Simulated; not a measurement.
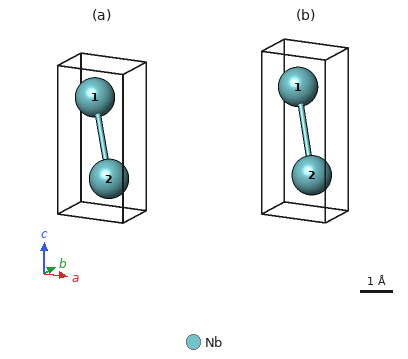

The structure of solid Nb (built on the hcp type) (coarse preliminary run) before (left) and after (right) a relaxation, at one scale.

Style: ball-and-stick. Shown: the cell of the calculation, slightly off an axis.

All numbers below come from DFT PBE, scalar-relativistic, plane waves, PAW. Settings: plane-wave cutoff 420 eV; k-point mesh 8 × 8 × 4; occupations gaussian; smearing width 0.05 eV; no spin polarisation; cell and atoms relaxed; force threshold 0.03 eV/Å; at most 60 steps.

**What changed between the two?**

No atom moves by more than 0.005 Å relative to the cell. The volume changes by +4.4 %, with a = b 2.940 → 2.870 Å (−2.4 %), c 4.802 → 5.262 Å (+9.6 %). Some distances before and after: Nb1–Nb2 2.940 → 3.109 Å, Nb1–Nb1 2.940 → 2.870 Å. The space group stays P6_3/mmc (No. 194). The energy falls by 52.5 meV per atom in 5 accepted moves (6 points after the start). All forces vanish by symmetry, so only the cell relaxes. Pressure: 7.00 GPa at the start and −0.02 GPa at the end. At 1 point the geometry stayed and the basis and grid were re-selected for the new cell (energy shift of 0.2 meV per atom at most each time).

Cost: the PBE cell relaxation behind this (2 atoms in its input) took 4.5 s (wall time) on 2 threads (processor not recorded). The program was a development build.
